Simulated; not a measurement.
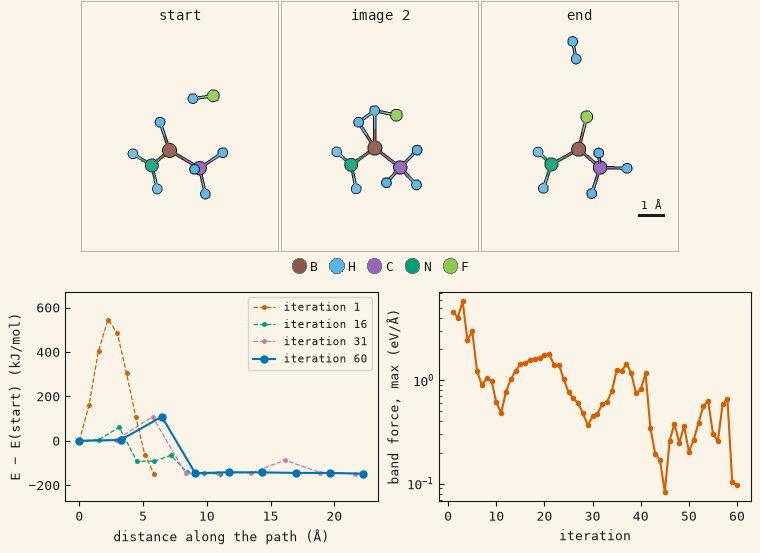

NEB run on CH7BFN. Images are numbered from 0 (start) to 8 (end). The plot follows the band through its iterations. The picture is a ball-and-stick view, seen from a free direction.

Theory: RKS B3LYP/6-31G* in the program. Settings: 7 movable images; climbing image; force threshold 0.05 eV/Å; iteration limit 60; starting path by straight interpolation.

Judge this run.

Answer. The result isn't final. The band hadn't converged when the run stopped after 60 iterations. The largest component of the band force went from 4.6 to 0.097 eV/Å. The barrier read from it is provisional, though the highest image hardly moved in the last two iterations. The straight starting path can push atoms close together and costs iterations. The first iteration put the highest image at 546.4 kJ/mol. The highest point, image 2, lies 108.8 kJ/mol above the start and 256.7 kJ/mol above the end; the end is at −147.9 kJ/mol relative to the start.

The run took 14 min on 1 thread of Arm Neoverse V2, with other jobs on the host, peak memory 0.17 GiB.
